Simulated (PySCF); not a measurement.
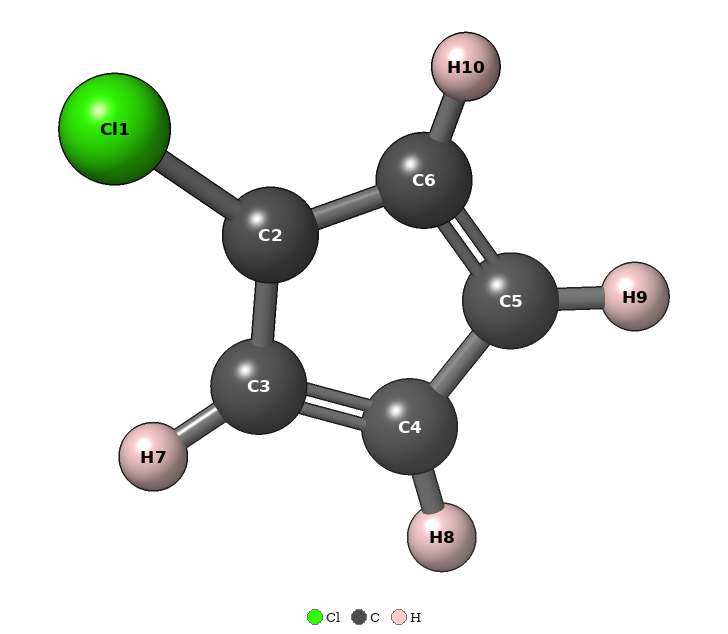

Numbered structure. The species has charge −1 and is a spin singlet. The geometry was computed by an optimisation with PBE0-D3(BJ)/def2-SVP. No frequency run is at hand to confirm it as a minimum.

List the bonds and their lengths.

| bond | length (Å) | order |
| --- | --- | --- |
| Cl1–C2 | 1.762 | single |
| C2–C3 | 1.405 | aromatic |
| C2–C6 | 1.406 | aromatic |
| C3–C4 | 1.414 | aromatic |
| C3–H7 | 1.092 | single |
| C4–C5 | 1.410 | aromatic |
| C4–H8 | 1.094 | single |
| C5–C6 | 1.414 | aromatic |
| C5–H9 | 1.094 | single |
| C6–H10 | 1.092 | single |

Cost: the PBE0-D3(BJ)/def2-SVP geometry optimisation behind this (10 atoms in its input) took 20 s (wall time) on one thread (processor not recorded).
